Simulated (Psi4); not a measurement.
**Energy and gradient calculation of ZnB$_{2}$H$_{2}$O**

The run: energy and gradient calculation of ZnB$_{2}$H$_{2}$O, SMILES [BH]1O[BH][Zn]1. Method and program: HF/cc-pVDZ, RHF (Psi4 1.11).

The geometry comes from this level: PBE0-D4/def2-TZVP.

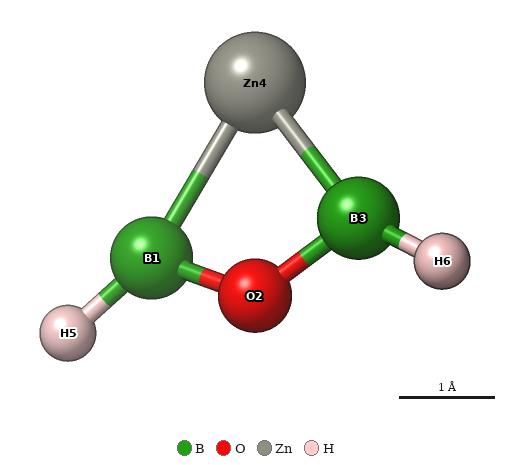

**Figure 1.** The structure as given in the input (ball-and-stick view, seen at a tilt; atoms are numbered from 1 in the order of the input). Sticks mark near contacts. Bond lengths as drawn: B–H 1.20 Å, B–O 1.39 Å and B–Zn 2.15 Å.

### Input file (job.inp)
```
memory 1600 MB

molecule system {
  B     -0.627200     0.542100    -0.897500
  O      0.285900     0.514800     0.146400
  B      0.606500    -0.629100     0.862700
  Zn    -0.811100    -1.552300    -0.460100
  H     -0.822400     1.590100    -1.441800
  H      1.410400    -0.529500     1.743900
  units angstrom
  symmetry c1
}

set basis cc-pVDZ
set scf_type df
set scf_initial_accelerator ediis

gradient('hf')
print_variables()
```

Hardware: 1 thread of Intel Xeon @ 2.90GHz (Ice Lake), 16 GiB of memory available, shared host.

Command:
```bash
psi4 -i job.inp -o job.out -n 1
```

### What the program printed
```
Psi4 1.11 release

gradient() will perform analytic gradient computation.

   => Loading Basis Set <=

    Name: CC-PVDZ
    Role: ORBITAL
    Keyword: BASIS

         ---------------------------------------------------------
                                   SCF
                              RHF Reference
                        1 Threads,   1525 MiB Core
         ---------------------------------------------------------

  ==> Geometry <==

    Molecular point group: c1
    Full point group: C1

    Geometry (in Angstrom), charge = 0, multiplicity = 1:

       Center              X                  Y                   Z               Mass
    ------------   -----------------  -----------------  -----------------  -----------------
         B           -0.175910736538     1.416411336448    -0.636329914737    11.009305360000
         O            0.737189263462     1.389111336448     0.407570085263    15.994914619570
         B            1.057789263462     0.245211336448     1.123870085263    11.009305360000
         ZN          -0.359810736538    -0.677988663552    -0.198929914737    63.929142010000
         H           -0.371110736538     2.464411336448    -1.180629914737     1.007825032230
         H            1.861689263462     0.344811336448     2.005070085263     1.007825032230

  Running in c1 symmetry.

  Rotational constants: A =      0.39319  B =      0.15518  C =      0.11127 [cm^-1]
  Rotational constants: A =  11787.47945  B =   4652.17481  C =   3335.67933 [MHz]
  Nuclear repulsion =  181.900182713959623

  Charge       = 0
  Multiplicity = 1
  Electrons    = 50
  Nalpha       = 25
  Nbeta        = 25

  ==> Algorithm <==

  SCF Algorithm Type is DF.
  DIIS enabled.
  MOM disabled.
  Fractional occupation disabled.
  Guess Type is SAD.
  Energy threshold   = 1.00e-08
  Density threshold  = 1.00e-08
  Integral threshold = 1.00e-12

  ==> Primary Basis <==

  Basis Set: CC-PVDZ
    Blend: CC-PVDZ
    Number of shells: 39
    Number of basis functions: 95
    Number of Cartesian functions: 104
    Spherical Harmonics?: true
    Max angular momentum: 3

   => Loading Basis Set <=

    Name: (CC-PVDZ AUX)
    Role: JKFIT
    Keyword: DF_BASIS_SCF

  ==> Integral Setup <==

  DFHelper Memory: AOs need 0.040 GiB; user supplied 1.118 GiB.
  SCF_SUBTYPE=INCORE selected. In-core MEM_DF algorithm will be used.
  Using in-core AOs.

  ==> MemDFJK: Density-Fitted J/K Matrices <==

    J tasked:                   Yes
    K tasked:                   Yes
    wK tasked:                   No
    Memory [MiB]:              1144
    Algorithm:                 Core
    Schwarz Cutoff:           1E-12
    Mask sparsity (%):       0.0000
    Fitting Condition:        1E-10

   => Auxiliary Basis Set <=

  Basis Set: (CC-PVDZ AUX)
    Blend: CC-PVDZ-JKFIT + DEF2-UNIVERSAL-JKFIT
    Number of shells: 148
    Number of basis functions: 520
    Number of Cartesian functions: 670
    Spherical Harmonics?: true
    Max angular momentum: 6

  Minimum eigenvalue in the overlap matrix is 2.1422007522E-03.
  Reciprocal condition number of the overlap matrix is 3.9345704726E-04.
    Using symmetric orthogonalization.

  ==> Pre-Iterations <==

  SCF Guess: Superposition of Atomic Densities via on-the-fly atomic UHF (no occupation information).

   -------------------------
    Irrep   Nso     Nmo
   -------------------------
     A         95      95
   -------------------------
    Total      95      95
   -------------------------

  ==> Iterations <==

                           Total Energy        Delta E     RMS |[F,P]|

   @DF-RHF iter SAD: -1898.66983799642776   -1.89867e+03   0.00000e+00
   @DF-RHF iter   1: -1901.01405628105999   -2.34422e+00   3.65870e-02 EDIIS/DIIS
   @DF-RHF iter   2: -1858.12618420711146    4.28879e+01   8.11351e-02 EDIIS/DIIS
   @DF-RHF iter   3: -1902.94870600017362   -4.48225e+01   1.40234e-02 EDIIS/DIIS
   @DF-RHF iter   4: -1903.18811805792893   -2.39412e-01   2.29961e-03 EDIIS/DIIS
   @DF-RHF iter   5: -1903.19653793007956   -8.41987e-03   5.89196e-04 EDIIS/DIIS
   @DF-RHF iter   6: -1903.19747110496746   -9.33175e-04   3.24915e-04 EDIIS/DIIS
   @DF-RHF iter   7: -1903.19775523454564   -2.84130e-04   4.95396e-05 DIIS
   @DF-RHF iter   8: -1903.19777320404023   -1.79695e-05   1.89700e-05 DIIS
   @DF-RHF iter   9: -1903.19777502941247   -1.82537e-06   7.91616e-06 DIIS
   @DF-RHF iter  10: -1903.19777544735712   -4.17945e-07   1.53594e-06 DIIS
   @DF-RHF iter  11: -1903.19777547010790   -2.27508e-08   4.74496e-07 DIIS
   @DF-RHF iter  12: -1903.19777547210447   -1.99657e-09   7.54197e-08 DIIS
   @DF-RHF iter  13: -1903.19777547216358   -5.91172e-11   2.34500e-08 DIIS
   @DF-RHF iter  14: -1903.19777547216540   -1.81899e-12   4.64005e-09 DIIS
  Energy and wave function converged.

  ==> Post-Iterations <==

    Orbital Energies [Eh]
    ---------------------

    Doubly Occupied:

       1A   -353.319294     2A    -44.378615     3A    -38.943379
       4A    -38.942695     5A    -38.940689     6A    -20.587678
       7A     -7.639245     8A     -7.639226     9A     -5.655386
      10A     -3.861450    11A     -3.860143    12A     -3.855012
      13A     -1.379158    14A     -0.812516    15A     -0.811441
      16A     -0.806983    17A     -0.797893    18A     -0.796159
      19A     -0.777410    20A     -0.641115    21A     -0.582175
      22A     -0.557216    23A     -0.530588    24A     -0.348636
      25A     -0.287425

    Virtual:

      26A      0.020084    27A      0.040370    28A      0.097910
      29A      0.123120    30A      0.131678    31A      0.176975
      32A      0.181025    33A      0.254243    34A      0.276881
      35A      0.309187    36A      0.309354    37A      0.338700
      38A      0.408587    39A      0.444626    40A      0.459811
      41A      0.524234    42A      0.534049    43A      0.534498
      44A      0.631707    45A      0.691066    46A      0.705761
      47A      0.710275    48A      0.729888    49A      0.758672
      50A      0.783384    51A      0.815489    52A      0.910662
      53A      0.945228    54A      1.001453    55A      1.061880
      56A      1.069946    57A      1.089166    58A      1.122214
      59A      1.140626    60A      1.268081    61A      1.275457
      62A      1.368143    63A      1.425527    64A      1.430528
      65A      1.466232    66A      1.578488    67A      1.613913
      68A      1.694152    69A      1.751423    70A      1.866932
      71A      1.911055    72A      1.952872    73A      2.051734
      74A      2.204298    75A      2.286281    76A      2.510040
      77A      2.621242    78A      2.650331    79A      3.139800
      80A      3.200283    81A      3.338969    82A      3.576690
      83A      3.602747    84A      4.178113    85A      4.200951
      86A      4.224007    87A      4.423505    88A      4.462439
      89A      5.910485    90A      5.916483    91A      5.918198
      92A      5.921695    93A      5.938881    94A      5.951737
      95A      5.998569

    Final Occupation by Irrep:
              A
    DOCC [    25 ]
    NA   [    25 ]
    NB   [    25 ]

  @DF-RHF Final Energy: -1903.19777547216540

   => Energetics <=

    Nuclear Repulsion Energy =            181.9001827139596230
    One-Electron Energy =               -3016.6928615513411387
    Two-Electron Energy =                 931.5949033652161688
    Total Energy =                      -1903.1977754721654037

Computation Completed

Properties will be evaluated at   0.000000,   0.000000,   0.000000 [a0]

Properties computed using the SCF density matrix

 Multipole Moments:

 ------------------------------------------------------------------------------------
     Multipole            Electronic (a.u.)      Nuclear  (a.u.)        Total (a.u.)
 ------------------------------------------------------------------------------------

 L = 1.  Multiply by 2.5417464519 to convert [e a0] to [Debye]
 Dipole X            :         -2.3623001            1.8957037           -0.4665965
 Dipole Y            :         -4.4519645            3.5726535           -0.8793110
 Dipole Z            :         -1.3063865            1.0484281           -0.2579584
 Magnitude           :                                                    1.0283203

 ------------------------------------------------------------------------------------

	total time  =          8 seconds =       0.13 minutes

         ------------------------------------------------------------
                                   SCF GRAD
         ------------------------------------------------------------

  ==> Geometry <==

    Molecular point group: c1
    Full point group: C1

    Geometry (in Angstrom), charge = 0, multiplicity = 1:

       Center              X                  Y                   Z               Mass
    ------------   -----------------  -----------------  -----------------  -----------------
         B           -0.175910736538     1.416411336448    -0.636329914737    11.009305360000
         O            0.737189263462     1.389111336448     0.407570085263    15.994914619570
         B            1.057789263462     0.245211336448     1.123870085263    11.009305360000
         ZN          -0.359810736538    -0.677988663552    -0.198929914737    63.929142010000
         H           -0.371110736538     2.464411336448    -1.180629914737     1.007825032230
         H            1.861689263462     0.344811336448     2.005070085263     1.007825032230

  Nuclear repulsion =  181.900182713959623

  ==> Basis Set <==

  Basis Set: CC-PVDZ
    Blend: CC-PVDZ
    Number of shells: 39
    Number of basis functions: 95
    Number of Cartesian functions: 104
    Spherical Harmonics?: true
    Max angular momentum: 3

  ==> DFJKGrad: Density-Fitted SCF Gradients <==

    Gradient:                    1
    J tasked:                  Yes
    K tasked:                  Yes
    wK tasked:                  No
    Integrals threads:           1
    Memory [MiB]:             1144
    Schwarz Cutoff:          1E-12
    Fitting Condition:       1E-10

   => Auxiliary Basis Set <=

  Basis Set: (CC-PVDZ AUX)
    Blend: CC-PVDZ-JKFIT + DEF2-UNIVERSAL-JKFIT
    Number of shells: 148
    Number of basis functions: 520
    Number of Cartesian functions: 670
    Spherical Harmonics?: true
    Max angular momentum: 6

  -Total Gradient:
     Atom            X                  Y                   Z
    ------   -----------------  -----------------  -----------------
       1       -0.000633559092    -0.002445135090     0.000019913574
       2       -0.001595082757    -0.002965658834    -0.000884722499
       3       -0.001500614104    -0.001638686066    -0.001214680487
       4        0.003711001165     0.007003564618     0.002057605229
       5        0.000451946681    -0.000399104140     0.000642533528
       6       -0.000433691925     0.000445019480    -0.000620649365

	total time  =          6 seconds =       0.10 minutes

  Variable Map:
  ----------------------------------------------------------------------------
  "CURRENT ENERGY"           =>   -1903.197775472165
  "CURRENT REFERENCE ENERGY" =>   -1903.197775472165
  "DD SOLVATION ENERGY"      =>       0.000000000000
  "HF KINETIC ENERGY"        =>    1903.286298796424
  "HF POTENTIAL ENERGY"      =>   -3806.484074268589
  "HF TOTAL ENERGY"          =>   -1903.197775472165
  "HF VIRIAL RATIO"          =>       1.999953489223
  "NUCLEAR REPULSION ENERGY" =>     181.900182713960
  "ONE-ELECTRON ENERGY"      =>   -3016.692861551341
  "PCM POLARIZATION ENERGY"  =>       0.000000000000
  "PE ENERGY"                =>       0.000000000000
  "SCF ITERATION ENERGY"     =>   -1903.197775472165
  "SCF ITERATIONS"           =>      14.000000000000
  "SCF TOTAL ENERGY"         =>   -1903.197775472165
  "TWO-ELECTRON ENERGY"      =>     931.594903365216

  Array Variable Map:
  ----------------------------------------------------------------------------
  "CURRENT DIPOLE"           =>      -0.466596462230 ... -0.257958407886 1 by 3
  "CURRENT GRADIENT"         =>      -0.000633559092 ... -0.000620649365 6 by 3
  "HF TOTAL GRADIENT"        =>      -0.000633559092 ... -0.000620649365 6 by 3
  "SCF DIPOLE"               =>      -0.466596462230 ... -0.257958407886 1 by 3
  "SCF TOTAL ENERGIES"       =>   -1898.669837996428 ... -1903.197775472165 1 by 15
  "SCF TOTAL GRADIENT"       =>      -0.000633559092 ... -0.000620649365 6 by 3

    Psi4 run time: 0:00:14.30
```

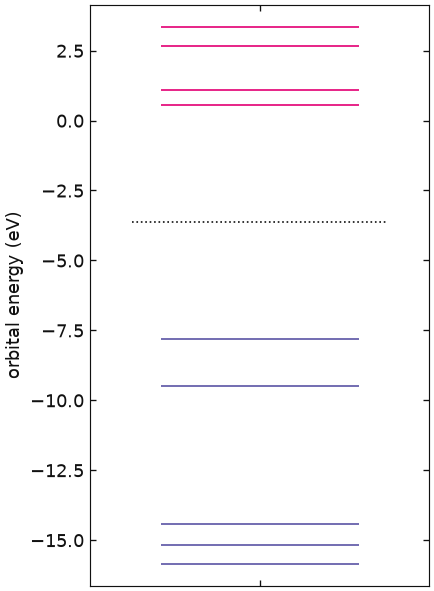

**Figure 2.** Orbital energies near the frontier; the dotted line parts filled from empty levels, and levels within 0.02 eV of each other stand side by side. Highest filled −7.82 eV, lowest empty 0.55 eV, 8.37 eV apart.

### Key numbers

| quantity | value |
| --- | --- |
| outcome | converged |
| total energy | −1903.197775 hartree |
| basis functions | 95 |
| largest force | 0.421 eV/Å |
| HOMO | −7.82 eV |
| LUMO | 0.55 eV |
| dipole moment | 2.61 D |
| wall time | 15 s |
| peak memory | 0.73 GiB |
